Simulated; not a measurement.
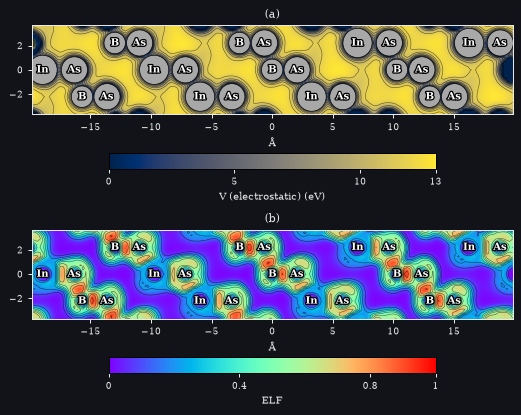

Figure 1: InBAs2. (a) electrostatic potential (local pseudopotential plus Hartree) felt by an electron; (b) electron localisation function on the (110) plane of the conventional cell. Grey discs cover the atomic cores in the potential map.

Space group R3m; started from the ordered alloy on zincblende lattice prototype, which need not be the ambient phase.

The calculation used an electronic-structure code, DFT, HSE06, plane waves, PAW.

In a PAW calculation such maps are meaningful between the atoms, not at the nuclei.

> Interpret the plot.

Atoms in the plane: B, In and As.
B–As (2.05 Å): the ELF peaks at about 0.90 between the atoms, as expected for a covalent bond.
In–As (2.53 Å): the ELF peaks at about 0.75 between the atoms.
B–As (2.30 Å): the ELF peaks at about 0.90 between the atoms: a shared electron pair.
In–As (2.57 Å): the ELF is about 0.55 at the midpoint.
In–As (2.63 Å): the ELF peaks at about 0.80 between the atoms; localised, covalent bonding.
Outside the cores the potential energy rises away from the atoms and is highest about 2.2 Å from the nearest atoms; its zero is arbitrary.

Timing: the HSE06 single point behind this (8 atoms in its input) took 4.2 min on 4 threads of Arm Neoverse V2, with a peak memory of 3.7 GiB. Command: `dft run input.yaml --threads 4 --pin off --max-ram 6451MiB --backend cpu --events-out ev --progress --plain --runs-dir out`. The host was shared with other jobs. The program was a development build.
